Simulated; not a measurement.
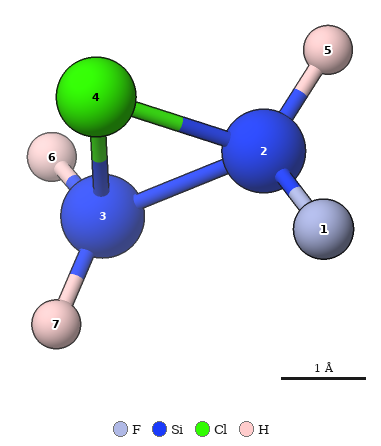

The structure as given in the input (ball-and-stick view, seen at a tilt; atoms are numbered from 1 in the order of the input). Bond lengths as drawn: Cl–Si 2.27 to 2.29 Å, F–Si 1.59 Å, H–Si 1.47 to 1.48 Å and Si–Si 2.28 Å.

## Molecular dynamics of Si₂H₃ClF (charge +1) (part 1 of 2)

- system: Si₂H₃ClF, charge +1
- method: RKS B3LYP/def2-SVP

It belongs to a series of runs on one base structure; here: dynamics from the start. Figures and captions count atoms from 1; the log counts them from 0 in places.

Input:
```yaml
crystal:
  periodic: [false, false, false]
  atoms:
    - { symbol: F, position_ang: [-2.026227, -1.131312, 0.209469] }
    - { symbol: Si, position_ang: [-1.122925, 0.174333, 0.071554] }
    - { symbol: Si, position_ang: [1.124266, -0.067073, 0.402108] }
    - { symbol: Cl, position_ang: [0.247087, -0.096653, -1.713127] }
    - { symbol: H, position_ang: [-1.894238, 1.412812, -0.122929] }
    - { symbol: H, position_ang: [1.997446, 1.120718, 0.492265] }
    - { symbol: H, position_ang: [1.6746, -1.412824, 0.66067] }
total_charge: 1
basis:
  gaussian: { orbitals: def2-SVP }
hamiltonian:
  xc: b3lyp
md:
  timestep: 0.5
  n_steps: 150
  ensemble: nve
  temperature: 500.0
  initial_velocities: maxwell_boltzmann
  seed: 271968
```

Command:
```bash
dft run input.yaml --threads 1 --pin off --max-ram 2048MiB --backend cpu --events-out ev --progress --plain --runs-dir out
```

The program's output:
```
Engine: dft, aarch64-unknown-linux-gnu
Functional definition: B3LYP
  parameter a0 = 0.2
  parameter ax = 0.72
  parameter ac = 0.81
  exchange = (1 - a0 - ax)*slater_x + ax*b88_x + a0*exact_x
  correlation = (1 - ac)*vwn_rpa_c + ac*lyp_c
818 factors; integrals over basis functions are off by at most 4.0e-4 eV
mean field evaluation 1: about -31022.1390 eV, gradient 5.9e1 eV
mean field evaluation 2: about -30998.0087 eV, gradient 1.3e2 eV
mean field evaluation 4: about -31027.6789 eV, gradient 5.6e0 eV
mean field evaluation 8: about -31027.7644 eV, gradient 3.1e-2 eV
mean field evaluation 16: about -31027.7644 eV, gradient 3.5e-6 eV
mean field -31027.76437479 eV, -1140.2493093996 hartree, gradient 3.5e-6 eV, S^2 0.000000; 0 other end points of the search recorded, 0 dependent functions left out
the calculation of the forces begins
reference -31027.76459968 eV, -1140.2493176640 hartree; 28, 28 occupied and 55, 55 virtual orbitals, 818 factors
md step     0: t =     0.00 fs  T =   500.0 K  F+E_penalty+E_count = -31027.76437479 eV  E_kin = 0.323150 eV  conserved = -31027.44122480 eV  (25 SCF iters)
these checks for a lower state are left out or cut short: starts, cluster_reference, orbital_swaps, neighbouring_geometries, increment
818 factors; integrals over basis functions are off by at most 4.0e-4 eV
mean field -31027.75822278 eV, -1140.2490833171 hartree, gradient 3.4e-5 eV, S^2 0.000000; 0 other end points of the search recorded, 0 dependent functions left out
the calculation of the forces begins
reference -31027.75844789 eV, -1140.2490915899 hartree; 28, 28 occupied and 55, 55 virtual orbitals, 818 factors
md step     1: t =     0.50 fs  T =   490.7 K  F+E_penalty+E_count = -31027.75822278 eV  E_kin = 0.317125 eV  conserved = -31027.44109822 eV  (24 SCF iters)
[... from here on the SCF iterations and repeated set-up lines of each step are left out, up to the last step ...]
md step     2: t =     1.00 fs  T =   464.8 K  F+E_penalty+E_count = -31027.74126562 eV  E_kin = 0.300387 eV  conserved = -31027.44087823 eV  (24 SCF iters)
md step     3: t =     1.50 fs  T =   427.3 K  F+E_penalty+E_count = -31027.71678642 eV  E_kin = 0.276176 eV  conserved = -31027.44061076 eV  (24 SCF iters)
md step     4: t =     2.00 fs  T =   384.6 K  F+E_penalty+E_count = -31027.68888014 eV  E_kin = 0.248540 eV  conserved = -31027.44034049 eV  (24 SCF iters)
md step     5: t =     2.50 fs  T =   342.9 K  F+E_penalty+E_count = -31027.66174238 eV  E_kin = 0.221637 eV  conserved = -31027.44010566 eV  (24 SCF iters)
md step     6: t =     3.00 fs  T =   308.1 K  F+E_penalty+E_count = -31027.63905674 eV  E_kin = 0.199122 eV  conserved = -31027.43993443 eV  (22 SCF iters)
md step     7: t =     3.50 fs  T =   284.2 K  F+E_penalty+E_count = -31027.62352762 eV  E_kin = 0.183684 eV  conserved = -31027.43984408 eV  (22 SCF iters)
md step     8: t =     4.00 fs  T =   273.5 K  F+E_penalty+E_count = -31027.61659115 eV  E_kin = 0.176751 eV  conserved = -31027.43983986 eV  (22 SCF iters)
md step     9: t =     4.50 fs  T =   276.0 K  F+E_penalty+E_count = -31027.61832374 eV  E_kin = 0.178409 eV  conserved = -31027.43991506 eV  (22 SCF iters)
md step    10: t =     5.00 fs  T =   290.1 K  F+E_penalty+E_count = -31027.62753883 eV  E_kin = 0.187484 eV  conserved = -31027.44005446 eV  (22 SCF iters)
md step    11: t =     5.50 fs  T =   312.2 K  F+E_penalty+E_count = -31027.64202622 eV  E_kin = 0.201788 eV  conserved = -31027.44023816 eV  (24 SCF iters)
md step    12: t =     6.00 fs  T =   338.0 K  F+E_penalty+E_count = -31027.65887418 eV  E_kin = 0.218429 eV  conserved = -31027.44044504 eV  (23 SCF iters)
md step    13: t =     6.50 fs  T =   362.3 K  F+E_penalty+E_count = -31027.67482194 eV  E_kin = 0.234168 eV  conserved = -31027.44065404 eV  (23 SCF iters)
md step    14: t =     7.00 fs  T =   380.3 K  F+E_penalty+E_count = -31027.68662044 eV  E_kin = 0.245778 eV  conserved = -31027.44084210 eV  (23 SCF iters)
md step    15: t =     7.50 fs  T =   387.5 K  F+E_penalty+E_count = -31027.69141709 eV  E_kin = 0.250436 eV  conserved = -31027.44098153 eV  (24 SCF iters)
md step    16: t =     8.00 fs  T =   380.9 K  F+E_penalty+E_count = -31027.68719793 eV  E_kin = 0.246155 eV  conserved = -31027.44104247 eV  (24 SCF iters)
md step    17: t =     8.50 fs  T =   359.4 K  F+E_penalty+E_count = -31027.67327700 eV  E_kin = 0.232285 eV  conserved = -31027.44099194 eV  (23 SCF iters)
md step    18: t =     9.00 fs  T =   324.9 K  F+E_penalty+E_count = -31027.65077232 eV  E_kin = 0.209962 eV  conserved = -31027.44081017 eV  (24 SCF iters)
md step    19: t =     9.50 fs  T =   282.2 K  F+E_penalty+E_count = -31027.62286162 eV  E_kin = 0.182355 eV  conserved = -31027.44050613 eV  (24 SCF iters)
md step    20: t =    10.00 fs  T =   238.9 K  F+E_penalty+E_count = -31027.59456189 eV  E_kin = 0.154426 eV  conserved = -31027.44013571 eV  (24 SCF iters)
md step    21: t =    10.50 fs  T =   204.3 K  F+E_penalty+E_count = -31027.57181988 eV  E_kin = 0.132023 eV  conserved = -31027.43979664 eV  (26 SCF iters)
md step    22: t =    11.00 fs  T =   186.3 K  F+E_penalty+E_count = -31027.55998953 eV  E_kin = 0.120390 eV  conserved = -31027.43959955 eV  (22 SCF iters)
md step    23: t =    11.50 fs  T =   189.6 K  F+E_penalty+E_count = -31027.56214892 eV  E_kin = 0.122529 eV  conserved = -31027.43962023 eV  (21 SCF iters)
md step    24: t =    12.00 fs  T =   213.7 K  F+E_penalty+E_count = -31027.57796446 eV  E_kin = 0.138104 eV  conserved = -31027.43986058 eV  (22 SCF iters)
md step    25: t =    12.50 fs  T =   252.9 K  F+E_penalty+E_count = -31027.60366862 eV  E_kin = 0.163424 eV  conserved = -31027.44024463 eV  (24 SCF iters)
md step    26: t =    13.00 fs  T =   297.9 K  F+E_penalty+E_count = -31027.63320272 eV  E_kin = 0.192547 eV  conserved = -31027.44065599 eV  (24 SCF iters)
md step    27: t =    13.50 fs  T =   338.9 K  F+E_penalty+E_count = -31027.66000534 eV  E_kin = 0.219022 eV  conserved = -31027.44098357 eV  (24 SCF iters)
md step    28: t =    14.00 fs  T =   367.6 K  F+E_penalty+E_count = -31027.67872608 eV  E_kin = 0.237566 eV  conserved = -31027.44116035 eV  (24 SCF iters)
md step    29: t =    14.50 fs  T =   379.3 K  F+E_penalty+E_count = -31027.68630905 eV  E_kin = 0.245139 eV  conserved = -31027.44116999 eV  (24 SCF iters)
md step    30: t =    15.00 fs  T =   373.3 K  F+E_penalty+E_count = -31027.68229599 eV  E_kin = 0.241258 eV  conserved = -31027.44103780 eV  (24 SCF iters)
md step    31: t =    15.50 fs  T =   352.3 K  F+E_penalty+E_count = -31027.66848808 eV  E_kin = 0.227677 eV  conserved = -31027.44081155 eV  (24 SCF iters)
md step    32: t =    16.00 fs  T =   321.4 K  F+E_penalty+E_count = -31027.64823647 eV  E_kin = 0.207693 eV  conserved = -31027.44054369 eV  (24 SCF iters)
md step    33: t =    16.50 fs  T =   286.8 K  F+E_penalty+E_count = -31027.62561179 eV  E_kin = 0.185327 eV  conserved = -31027.44028436 eV  (24 SCF iters)
md step    34: t =    17.00 fs  T =   254.6 K  F+E_penalty+E_count = -31027.60461230 eV  E_kin = 0.164538 eV  conserved = -31027.44007393 eV  (24 SCF iters)
md step    35: t =    17.50 fs  T =   229.9 K  F+E_penalty+E_count = -31027.58852323 eV  E_kin = 0.148586 eV  conserved = -31027.43993741 eV  (22 SCF iters)
md step    36: t =    18.00 fs  T =   216.0 K  F+E_penalty+E_count = -31027.57949642 eV  E_kin = 0.139611 eV  conserved = -31027.43988535 eV  (22 SCF iters)
md step    37: t =    18.50 fs  T =   214.2 K  F+E_penalty+E_count = -31027.57836951 eV  E_kin = 0.138456 eV  conserved = -31027.43991349 eV  (22 SCF iters)
md step    38: t =    19.00 fs  T =   223.9 K  F+E_penalty+E_count = -31027.58471500 eV  E_kin = 0.144708 eV  conserved = -31027.44000714 eV  (22 SCF iters)
md step    39: t =    19.50 fs  T =   242.8 K  F+E_penalty+E_count = -31027.59705918 eV  E_kin = 0.156913 eV  conserved = -31027.44014657 eV  (22 SCF iters)
md step    40: t =    20.00 fs  T =   267.5 K  F+E_penalty+E_count = -31027.61318975 eV  E_kin = 0.172878 eV  conserved = -31027.44031223 eV  (24 SCF iters)
md step    41: t =    20.50 fs  T =   294.0 K  F+E_penalty+E_count = -31027.63047333 eV  E_kin = 0.189986 eV  conserved = -31027.44048749 eV  (24 SCF iters)
md step    42: t =    21.00 fs  T =   317.9 K  F+E_penalty+E_count = -31027.64613704 eV  E_kin = 0.205479 eV  conserved = -31027.44065819 eV  (24 SCF iters)
md step    43: t =    21.50 fs  T =   335.3 K  F+E_penalty+E_count = -31027.65751475 eV  E_kin = 0.216704 eV  conserved = -31027.44081060 eV  (24 SCF iters)
md step    44: t =    22.00 fs  T =   342.5 K  F+E_penalty+E_count = -31027.66229281 eV  E_kin = 0.221367 eV  conserved = -31027.44092610 eV  (25 SCF iters)
md step    45: t =    22.50 fs  T =   337.0 K  F+E_penalty+E_count = -31027.65881255 eV  E_kin = 0.217832 eV  conserved = -31027.44098051 eV  (24 SCF iters)
md step    46: t =    23.00 fs  T =   318.0 K  F+E_penalty+E_count = -31027.64644972 eV  E_kin = 0.205503 eV  conserved = -31027.44094627 eV  (24 SCF iters)
md step    47: t =    23.50 fs  T =   286.6 K  F+E_penalty+E_count = -31027.62602266 eV  E_kin = 0.185221 eV  conserved = -31027.44080213 eV  (24 SCF iters)
md step    48: t =    24.00 fs  T =   246.8 K  F+E_penalty+E_count = -31027.60007502 eV  E_kin = 0.159526 eV  conserved = -31027.44054925 eV  (24 SCF iters)
md step    49: t =    24.50 fs  T =   205.1 K  F+E_penalty+E_count = -31027.57279703 eV  E_kin = 0.132570 eV  conserved = -31027.44022682 eV  (24 SCF iters)
md step    50: t =    25.00 fs  T =   169.4 K  F+E_penalty+E_count = -31027.54937319 eV  E_kin = 0.109460 eV  conserved = -31027.43991358 eV  (24 SCF iters)
md step    51: t =    25.50 fs  T =   147.1 K  F+E_penalty+E_count = -31027.53474882 eV  E_kin = 0.095041 eV  conserved = -31027.43970760 eV  (22 SCF iters)
md step    52: t =    26.00 fs  T =   143.0 K  F+E_penalty+E_count = -31027.53213645 eV  E_kin = 0.092450 eV  conserved = -31027.43968618 eV  (22 SCF iters)
md step    53: t =    26.50 fs  T =   157.8 K  F+E_penalty+E_count = -31027.54185597 eV  E_kin = 0.101988 eV  conserved = -31027.43986759 eV  (22 SCF iters)
md step    54: t =    27.00 fs  T =   187.0 K  F+E_penalty+E_count = -31027.56107079 eV  E_kin = 0.120873 eV  conserved = -31027.44019794 eV  (24 SCF iters)
md step    55: t =    27.50 fs  T =   222.8 K  F+E_penalty+E_count = -31027.58460086 eV  E_kin = 0.144024 eV  conserved = -31027.44057645 eV  (24 SCF iters)
md step    56: t =    28.00 fs  T =   256.2 K  F+E_penalty+E_count = -31027.60646611 eV  E_kin = 0.165571 eV  conserved = -31027.44089561 eV  (24 SCF iters)
md step    57: t =    28.50 fs  T =   279.2 K  F+E_penalty+E_count = -31027.62153359 eV  E_kin = 0.180453 eV  conserved = -31027.44108084 eV  (24 SCF iters)
md step    58: t =    29.00 fs  T =   287.2 K  F+E_penalty+E_count = -31027.62669353 eV  E_kin = 0.185588 eV  conserved = -31027.44110576 eV  (24 SCF iters)
md step    59: t =    29.50 fs  T =   279.0 K  F+E_penalty+E_count = -31027.62131156 eV  E_kin = 0.180324 eV  conserved = -31027.44098756 eV  (24 SCF iters)
md step    60: t =    30.00 fs  T =   257.2 K  F+E_penalty+E_count = -31027.60701039 eV  E_kin = 0.166239 eV  conserved = -31027.44077109 eV  (24 SCF iters)
md step    61: t =    30.50 fs  T =   226.7 K  F+E_penalty+E_count = -31027.58700691 eV  E_kin = 0.146496 eV  conserved = -31027.44051044 eV  (24 SCF iters)
md step    62: t =    31.00 fs  T =   193.4 K  F+E_penalty+E_count = -31027.56526415 eV  E_kin = 0.125005 eV  conserved = -31027.44025894 eV  (24 SCF iters)
md step    63: t =    31.50 fs  T =   163.4 K  F+E_penalty+E_count = -31027.54565683 eV  E_kin = 0.105598 eV  conserved = -31027.44005901 eV  (24 SCF iters)
md step    64: t =    32.00 fs  T =   141.4 K  F+E_penalty+E_count = -31027.53130161 eV  E_kin = 0.091366 eV  conserved = -31027.43993568 eV  (22 SCF iters)
md step    65: t =    32.50 fs  T =   130.4 K  F+E_penalty+E_count = -31027.52414184 eV  E_kin = 0.084245 eV  conserved = -31027.43989655 eV  (22 SCF iters)
md step    66: t =    33.00 fs  T =   131.3 K  F+E_penalty+E_count = -31027.52480900 eV  E_kin = 0.084875 eV  conserved = -31027.43993367 eV  (25 SCF iters)
md step    67: t =    33.50 fs  T =   143.4 K  F+E_penalty+E_count = -31027.53272998 eV  E_kin = 0.092701 eV  conserved = -31027.44002907 eV  (22 SCF iters)
md step    68: t =    34.00 fs  T =   164.4 K  F+E_penalty+E_count = -31027.54639699 eV  E_kin = 0.106235 eV  conserved = -31027.44016157 eV  (22 SCF iters)
md step    69: t =    34.50 fs  T =   190.9 K  F+E_penalty+E_count = -31027.56369783 eV  E_kin = 0.123385 eV  conserved = -31027.44031248 eV  (24 SCF iters)
md step    70: t =    35.00 fs  T =   219.3 K  F+E_penalty+E_count = -31027.58221942 eV  E_kin = 0.141752 eV  conserved = -31027.44046788 eV  (23 SCF iters)
md step    71: t =    35.50 fs  T =   245.8 K  F+E_penalty+E_count = -31027.59948248 eV  E_kin = 0.158864 eV  conserved = -31027.44061871 eV  (23 SCF iters)
md step    72: t =    36.00 fs  T =   266.7 K  F+E_penalty+E_count = -31027.61311379 eV  E_kin = 0.172357 eV  conserved = -31027.44075646 eV  (23 SCF iters)
md step    73: t =    36.50 fs  T =   278.7 K  F+E_penalty+E_count = -31027.62100833 eV  E_kin = 0.180140 eV  conserved = -31027.44086876 eV  (24 SCF iters)
md step    74: t =    37.00 fs  T =   279.5 K  F+E_penalty+E_count = -31027.62154370 eV  E_kin = 0.180609 eV  conserved = -31027.44093429 eV  (24 SCF iters)
md step    75: t =    37.50 fs  T =   267.6 K  F+E_penalty+E_count = -31027.61389871 eV  E_kin = 0.172970 eV  conserved = -31027.44092902 eV  (24 SCF iters)
md step    76: t =    38.00 fs  T =   243.9 K  F+E_penalty+E_count = -31027.59843359 eV  E_kin = 0.157606 eV  conserved = -31027.44082763 eV  (24 SCF iters)
md step    77: t =    38.50 fs  T =   211.1 K  F+E_penalty+E_count = -31027.57703192 eV  E_kin = 0.136410 eV  conserved = -31027.44062209 eV  (24 SCF iters)
md step    78: t =    39.00 fs  T =   174.6 K  F+E_penalty+E_count = -31027.55317121 eV  E_kin = 0.112835 eV  conserved = -31027.44033640 eV  (24 SCF iters)
md step    79: t =    39.50 fs  T =   141.5 K  F+E_penalty+E_count = -31027.53149651 eV  E_kin = 0.091462 eV  conserved = -31027.44003463 eV  (24 SCF iters)
md step    80: t =    40.00 fs  T =   119.1 K  F+E_penalty+E_count = -31027.51680313 eV  E_kin = 0.076995 eV  conserved = -31027.43980820 eV  (22 SCF iters)
md step    81: t =    40.50 fs  T =   112.8 K  F+E_penalty+E_count = -31027.51263487 eV  E_kin = 0.072893 eV  conserved = -31027.43974177 eV  (22 SCF iters)
md step    82: t =    41.00 fs  T =   124.0 K  F+E_penalty+E_count = -31027.52001214 eV  E_kin = 0.080140 eV  conserved = -31027.43987236 eV  (22 SCF iters)
md step    83: t =    41.50 fs  T =   149.7 K  F+E_penalty+E_count = -31027.53688776 eV  E_kin = 0.096721 eV  conserved = -31027.44016631 eV  (24 SCF iters)
md step    84: t =    42.00 fs  T =   182.8 K  F+E_penalty+E_count = -31027.55865648 eV  E_kin = 0.118122 eV  conserved = -31027.44053398 eV  (24 SCF iters)
md step    85: t =    42.50 fs  T =   214.6 K  F+E_penalty+E_count = -31027.57953024 eV  E_kin = 0.138665 eV  conserved = -31027.44086532 eV  (23 SCF iters)
md step    86: t =    43.00 fs  T =   237.0 K  F+E_penalty+E_count = -31027.59421844 eV  E_kin = 0.153145 eV  conserved = -31027.44107326 eV  (24 SCF iters)
md step    87: t =    43.50 fs  T =   244.7 K  F+E_penalty+E_count = -31027.59928255 eV  E_kin = 0.158165 eV  conserved = -31027.44111803 eV  (24 SCF iters)
md step    88: t =    44.00 fs  T =   236.4 K  F+E_penalty+E_count = -31027.59378994 eV  E_kin = 0.152782 eV  conserved = -31027.44100837 eV  (25 SCF iters)
md step    89: t =    44.50 fs  T =   214.2 K  F+E_penalty+E_count = -31027.57922332 eV  E_kin = 0.138435 eV  conserved = -31027.44078782 eV  (24 SCF iters)
md step    90: t =    45.00 fs  T =   183.1 K  F+E_penalty+E_count = -31027.55883600 eV  E_kin = 0.118319 eV  conserved = -31027.44051737 eV  (24 SCF iters)
md step    91: t =    45.50 fs  T =   149.3 K  F+E_penalty+E_count = -31027.53672545 eV  E_kin = 0.096469 eV  conserved = -31027.44025610 eV  (24 SCF iters)
md step    92: t =    46.00 fs  T =   118.9 K  F+E_penalty+E_count = -31027.51689704 eV  E_kin = 0.076845 eV  conserved = -31027.44005252 eV  (24 SCF iters)
md step    93: t =    46.50 fs  T =    96.8 K  F+E_penalty+E_count = -31027.50250684 eV  E_kin = 0.062573 eV  conserved = -31027.43993368 eV  (22 SCF iters)
md step    94: t =    47.00 fs  T =    85.9 K  F+E_penalty+E_count = -31027.49541879 eV  E_kin = 0.055514 eV  conserved = -31027.43990459 eV  (22 SCF iters)
md step    95: t =    47.50 fs  T =    86.9 K  F+E_penalty+E_count = -31027.49610239 eV  E_kin = 0.056150 eV  conserved = -31027.43995210 eV  (22 SCF iters)
md step    96: t =    48.00 fs  T =    98.7 K  F+E_penalty+E_count = -31027.50381695 eV  E_kin = 0.063764 eV  conserved = -31027.44005290 eV  (22 SCF iters)
md step    97: t =    48.50 fs  T =   118.8 K  F+E_penalty+E_count = -31027.51696332 eV  E_kin = 0.076781 eV  conserved = -31027.44018187 eV  (22 SCF iters)
md step    98: t =    49.00 fs  T =   144.1 K  F+E_penalty+E_count = -31027.53347116 eV  E_kin = 0.093152 eV  conserved = -31027.44031956 eV  (24 SCF iters)
md step    99: t =    49.50 fs  T =   171.2 K  F+E_penalty+E_count = -31027.55111614 eV  E_kin = 0.110662 eV  conserved = -31027.44045368 eV  (24 SCF iters)
md step   100: t =    50.00 fs  T =   196.7 K  F+E_penalty+E_count = -31027.56772938 eV  E_kin = 0.127150 eV  conserved = -31027.44057902 eV  (24 SCF iters)
md step   101: t =    50.50 fs  T =   217.6 K  F+E_penalty+E_count = -31027.58131403 eV  E_kin = 0.140623 eV  conserved = -31027.44069140 eV  (24 SCF iters)
md step   102: t =    51.00 fs  T =   231.1 K  F+E_penalty+E_count = -31027.59013812 eV  E_kin = 0.149355 eV  conserved = -31027.44078311 eV  (24 SCF iters)
md step   103: t =    51.50 fs  T =   235.2 K  F+E_penalty+E_count = -31027.59287385 eV  E_kin = 0.152036 eV  conserved = -31027.44083750 eV  (24 SCF iters)
md step   104: t =    52.00 fs  T =   229.0 K  F+E_penalty+E_count = -31027.58884289 eV  E_kin = 0.148008 eV  conserved = -31027.44083458 eV  (24 SCF iters)
md step   105: t =    52.50 fs  T =   212.9 K  F+E_penalty+E_count = -31027.57833503 eV  E_kin = 0.137584 eV  conserved = -31027.44075148 eV  (24 SCF iters)
md step   106: t =    53.00 fs  T =   189.3 K  F+E_penalty+E_count = -31027.56291654 eV  E_kin = 0.122337 eV  conserved = -31027.44057925 eV  (24 SCF iters)
md step   107: t =    53.50 fs  T =   162.7 K  F+E_penalty+E_count = -31027.54551964 eV  E_kin = 0.105183 eV  conserved = -31027.44033629 eV  (24 SCF iters)
md step   108: t =    54.00 fs  T =   139.3 K  F+E_penalty+E_count = -31027.53010739 eV  E_kin = 0.090031 eV  conserved = -31027.44007653 eV  (25 SCF iters)
md step   109: t =    54.50 fs  T =   125.2 K  F+E_penalty+E_count = -31027.52081345 eV  E_kin = 0.080934 eV  conserved = -31027.43987985 eV  (23 SCF iters)
md step   110: t =    55.00 fs  T =   125.2 K  F+E_penalty+E_count = -31027.52071543 eV  E_kin = 0.080892 eV  conserved = -31027.43982322 eV  (25 SCF iters)
md step   111: t =    55.50 fs  T =   140.4 K  F+E_penalty+E_count = -31027.53067943 eV  E_kin = 0.090736 eV  conserved = -31027.43994372 eV  (22 SCF iters)
md step   112: t =    56.00 fs  T =   168.0 K  F+E_penalty+E_count = -31027.54881614 eV  E_kin = 0.108601 eV  conserved = -31027.44021533 eV  (24 SCF iters)
md step   113: t =    56.50 fs  T =   201.6 K  F+E_penalty+E_count = -31027.57087932 eV  E_kin = 0.130321 eV  conserved = -31027.44055878 eV  (24 SCF iters)
md step   114: t =    57.00 fs  T =   233.0 K  F+E_penalty+E_count = -31027.59148698 eV  E_kin = 0.150616 eV  conserved = -31027.44087109 eV  (24 SCF iters)
md step   115: t =    57.50 fs  T =   254.7 K  F+E_penalty+E_count = -31027.60568640 eV  E_kin = 0.164619 eV  conserved = -31027.44106751 eV  (24 SCF iters)
```

Run time: the B3LYP/def2-SVP dynamics run behind this (7 atoms in its input) needed 12 min of wall time on one thread of Arm Neoverse N1, with a peak memory of 0.17 GiB. The host was shared, and the program was a development build.
